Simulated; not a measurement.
# CsTl: vibrational heat capacity

CsTl in the cubic space group Fd3̄m; a = 8.890 Å. The phonons behind the curve were computed with PBE by density-functional perturbation theory on 2 × 2 × 2 wavevectors (a plane-wave cutoff of 420 eV and 8 × 8 × 8 k-points), at the computed lattice constants.

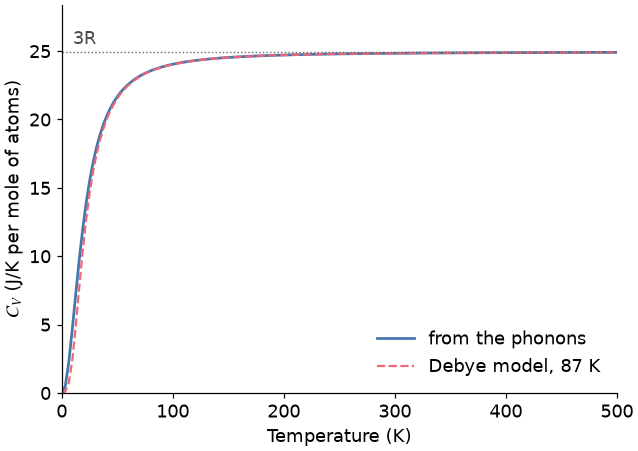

At 300 K the heat capacity is 24.8 J/K per mole of atoms, 100 % of the classical 3R = 24.9. It passes half of the classical value at 20 K. The highest phonon frequency is 74 cm⁻¹, which corresponds to 106 K: far below that temperature the stiffest modes are hardly excited. The dashed line is a Debye model with 87 K, taken from the second moment of the spectrum. It departs most near 12 K, where it is 2.4 J/K lower than the sum over the computed modes. All of this is harmonic, at constant volume.

The structure was drawn up for calculations; no measured crystal of this kind stands behind it.

Measured cost: 2.1 min on 4 threads of Arm Neoverse V1, shared host (DFPT phonons, PBE, CsTl, 4 atoms, k-mesh 8×8×8, cutoff 420 eV, q-mesh 2×2×2).
